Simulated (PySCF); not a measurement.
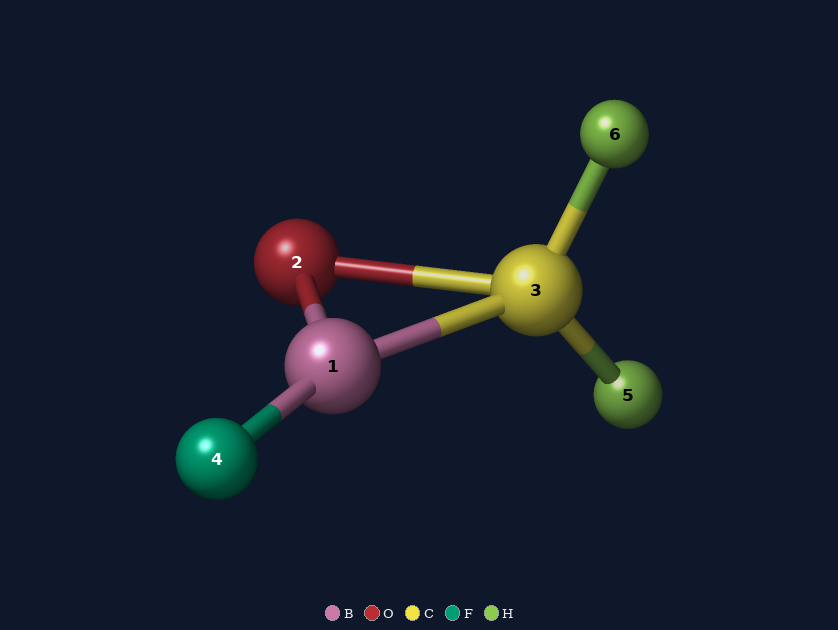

Numbered structure. The geometry was computed by an optimisation with PBE0-D4/def2-TZVP. No frequency run is at hand to confirm it as a minimum.

Which bond is the longest?

Answer. O2–C3, 1.531 Å.

What is the dihedral angle F4–B1–C3–O2?

Answer. 180° in size, that is anti.

Cost: the PBE0-D4/def2-TZVP relaxation behind this (6 atoms in its input) took 32 s (wall time) on 4 threads of AMD EPYC. The host was shared with other jobs, which can slow a run.
